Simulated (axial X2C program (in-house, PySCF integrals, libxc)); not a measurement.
# LrAt: relativistic diatomic calculation

- system: LrAt, single determinant with M_S = 1 and |Λ| = 2 (not the lowest found).
- method: PBE0, spin-free X2C-1e, Lr dyall-v2z, At dyall-v2z (cores contracted) (axial X2C program (in-house, PySCF integrals, libxc))

### Input
```
{"zs": [103, 85], "q": 0, "bas": ["dyall-v2z", "dyall-v2z"], "levels": ["PBE0", "HF", "BLYP", "B3LYP"], "cc": false, "r0": 3.08}
```

The line is the task of a batch: nuclear charges, charge, bases, the levels to run, a first guess of the distance and further settings. This report covers PBE0 without spin-orbit coupling. The log is that of the reference distance 2.968 Å, started from orbitals converged before.

Hardware: 1 CPU thread, shared host.

Launched within a batch (the task file carries these settings):
```bash
python <driver script> task.json out
```

### Log
```
spin-free X2C-1e  PBE0
basis functions 298  fitting functions 1650  grid points 5803
iter        total energy     max residual
   1     -60429.118197336     2.72e-05
   2     -60429.118197348     2.47e-05
   3     -60429.118197369     3.70e-06
   4     -60429.118197370     2.24e-06
converged
one-electron -85131.05006638  Coulomb 24166.94959897  exact exchange -252.18894130  xc functional -773.79458436  nuclear repulsion 1560.96579569
```

### The points of the curve

| R (Å) | E (hartree) | dipole (D; origin at the first atom, positive when the second is positive) | highest filled (eV) | lowest empty (eV) |
| --- | --- | --- | --- | --- |
| 2.582 | −60429.097074 | −3.16 | −2.74 | −2.62 |
| 2.701 | −60429.110690 | −3.56 | −2.83 | −2.77 |
| 2.790 | −60429.115958 | −3.89 | −2.90 | −2.89 |
| 2.879 | −60429.118190 | −4.25 | −2.98 | −3.01 |
| 2.968 | −60429.118197 | −4.61 | −3.05 | −3.13 |
| 3.072 | −60429.116196 | −5.04 | −3.14 | −3.27 |
| 3.176 | −60429.112711 | −5.46 | −3.22 | −3.40 |
| 3.309 | −60429.106888 | −5.98 | −3.33 | −3.56 |
| 3.473 | −60429.098750 | −6.53 | −3.43 | −3.75 |

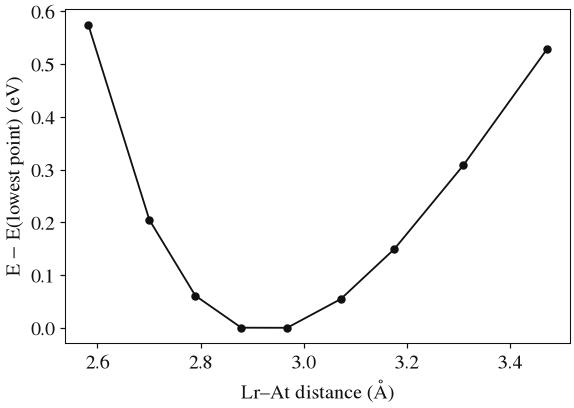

Energy at 9 bond lengths, for one set of occupations held fixed; the line joins the points. A polynomial of degree 6 through 9 points gives rₑ = 2.923 Å, ωₑ = 123.1 cm⁻¹, ωₑxₑ = 0.19 cm⁻¹ and Bₑ = 0.01693 cm⁻¹. The minimum lies 2.08 eV below Lr + At, each computed as one determinant at the same level.

### Summary

| quantity | value |
| --- | --- |
| outcome | converged |
| bond length rₑ | 2.923 Å |
| ωₑ | 123.1 cm⁻¹ |
| energy at the minimum | −60429.11843 hartree |
| depth below the fragments | 2.08 eV |
| largest ⟨S²⟩ along the curve | 2.01 |
| wall time | 23 s |

### Notes

To bear in mind: at some distances an empty level lies below a filled one, since the occupations are held fixed.
